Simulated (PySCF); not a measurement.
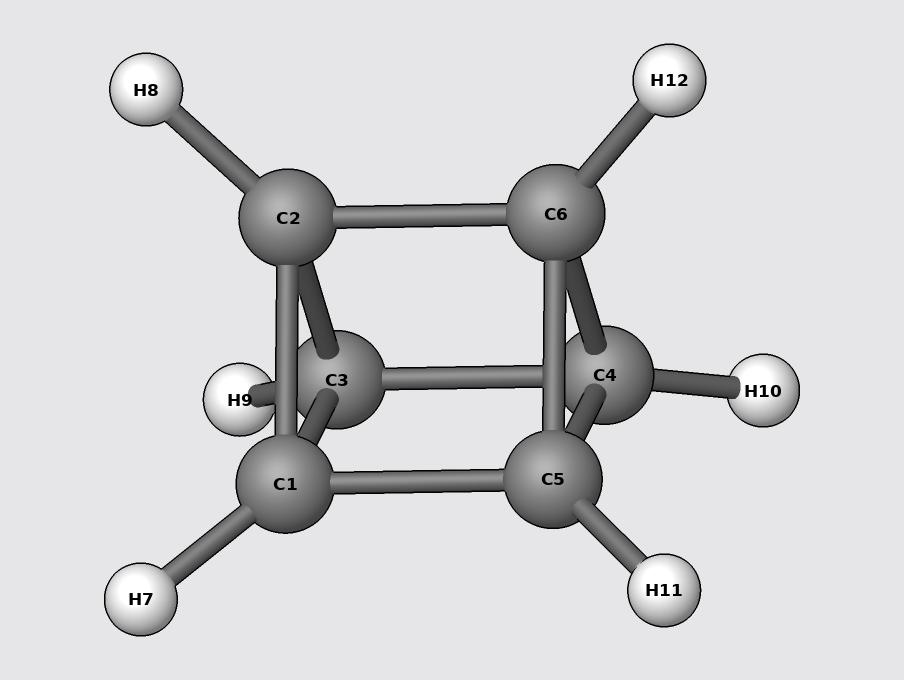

The questions are on Mulliken charges. The geometry was computed by an optimisation with PBE0-D3(BJ)/def2-SVP. No frequency run is at hand to confirm it as a minimum. Level of theory: PBE0/pcSseg-1 in chloroform (IEF-PCM) (PySCF 2.14.0).

List the Mulliken charges.

| atom | value (e) |
| --- | --- |
| C1 | −0.09 |
| C2 | −0.09 |
| C3 | −0.09 |
| C4 | −0.09 |
| C5 | −0.09 |
| C6 | −0.09 |
| H7 | 0.09 |
| H8 | 0.09 |
| H9 | 0.09 |
| H10 | 0.09 |
| H11 | 0.09 |
| H12 | 0.09 |

Mulliken values depend strongly on the basis set and can even reverse the polarity of a bond.

Run time: the PBE0/pcSseg-1 NMR shielding run behind this (12 atoms in its input) took 29 s of wall time on one thread (processor not recorded).
